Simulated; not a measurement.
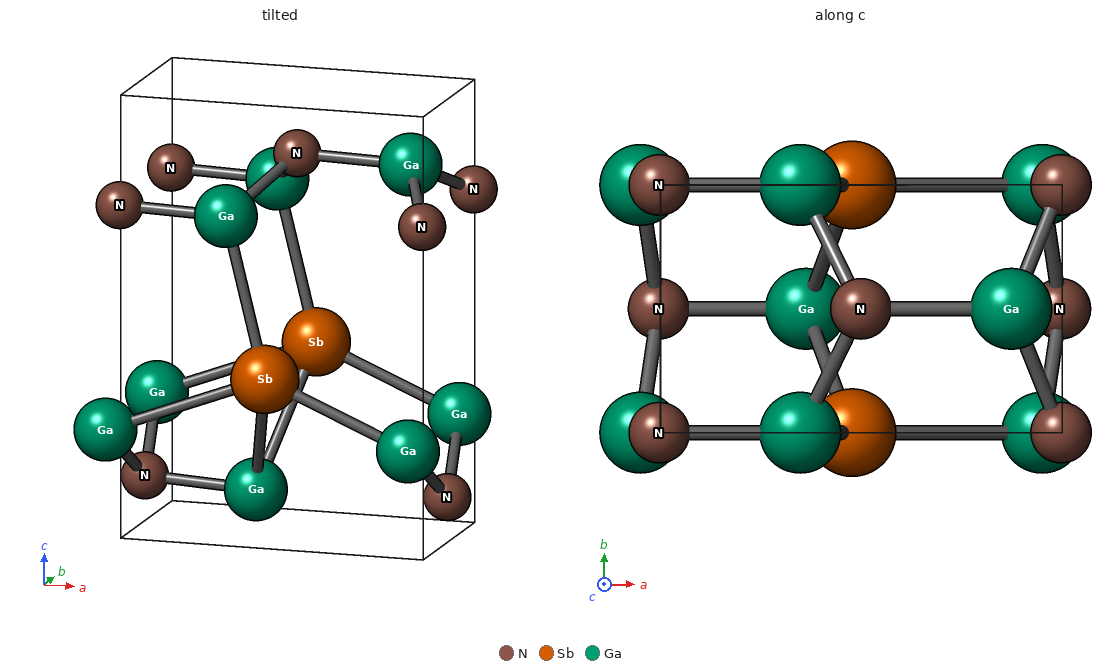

Ball-and-stick representation of a periodic structure, projected slightly off an axis and along the c axis. The parallelepiped is the conventional unit cell.

Ga4SbN3, space group Pm (No. 6), a = 5.252 Å, b = 3.237 Å, c = 7.569 Å, α = 90.00°, β = 90.93°, γ = 90.00°. Starting structure: a structure type filled with these elements by a generator (whether the compound takes this form wasn't checked). Earlier steps of the study, as a rule a relaxation of our own, may have changed the cell and positions, so they can lie some per cent off the listed ones. It went into a calculation with the program.

This one geometry was computed with an electronic-structure code (DFT, plane waves, PAW) at three levels of theory: r2SCAN, PBE and PBE with spin-orbit coupling. It was relaxed beforehand with r2SCAN.

Which level gives the highest pressure at this volume, and what does that say about its equilibrium volume?

Highest: PBE (3.9 GPa) and PBE with spin-orbit coupling (3.9 GPa), which points to the largest equilibrium volume. Lowest, with the smallest volume: r2SCAN (-0.1 GPa). Levels within 0.5 GPa of each other can't be told apart.

How does the band gap change with the level of theory?

All levels give a metal, though semilocal functionals underestimate gaps and can close a small one.

Collect the results in a table.

| level | cutoff (eV) | k-mesh of the run's cell | gap (eV) | pressure (GPa) |
| --- | --- | --- | --- | --- |
| r2SCAN | 500 | 6×8×4 | metal | -0.1 |
| PBE | 420 | 6×8×4 | metal | 3.9 |
| PBE with spin-orbit coupling | 420 | 6×8×4 | metal | 3.9 |

Gaps are taken on the k-mesh, the band path or extra points of each run.

Cost: 3 timed runs behind this (inputs of 8 atoms) took 26 s to 2.3 min of wall time each, on 4 threads of Arm Neoverse V1. Of these: PBE band structure, 26 s; r2SCAN single point, 34 s. Launch command: `dft run input.yaml --threads 4 --pin off --max-ram 6451MiB --backend cpu --events-out ev --progress --plain --runs-dir out`. Each time covers all that its run computed. The hosts were shared, so the times are rough. The program was a development build.
